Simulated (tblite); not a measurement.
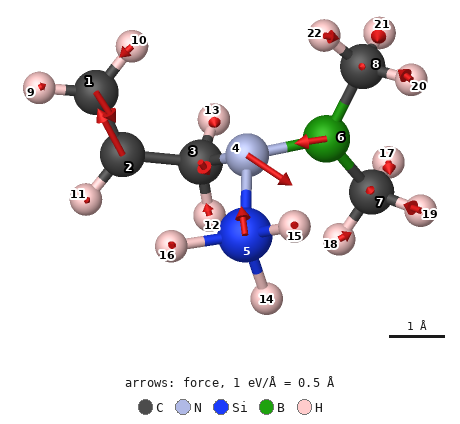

Starting geometry of C$_{5}$H$_{14}$BNSi with the computed forces as red arrows. The picture is a ball-and-stick view, seen face on.

The calculation used tblite, GFN2-xTB geometry optimisation, gas phase. 

> Is this structure relaxed? If not, where do the atoms go?

It isn't relaxed: the largest force vector, on C2, is 2.13 eV/Å. The final displacements have little in common with the starting forces (cosine between the two patterns 0.16). Over 235 geometry steps the energy falls by 115.0 kJ/mol. H18 moves most after the best rigid fit: 2.93 Å. By element the largest moves are H 2.93 Å, C 1.78 Å, Si 0.80 Å, N 0.65 Å, B 0.21 Å. Among the contacts that change: N4–B6 1.542 → 1.410 Å, N4–Si5 1.806 → 1.750 Å, C1–C2 1.351 → 1.319 Å, C7–H19 1.116 → 1.090 Å. Bond angles that change, for instance: Si5–N4–B6 108.9° → 123.9°, C3–N4–B6 112.0° → 119.9°, C3–C2–H11 120.0° → 113.8°. Among other motions, groups turn about B6–C8 by about 90°, C2–C3 by about 65°, B6–C7 by about 50°.

The GFN2-xTB geometry optimisation behind this (22 atoms in its input) took 3.6 s of wall time on one thread of Arm Neoverse N1, with a peak memory of 0.18 GiB. The host was shared, so the time is rough.
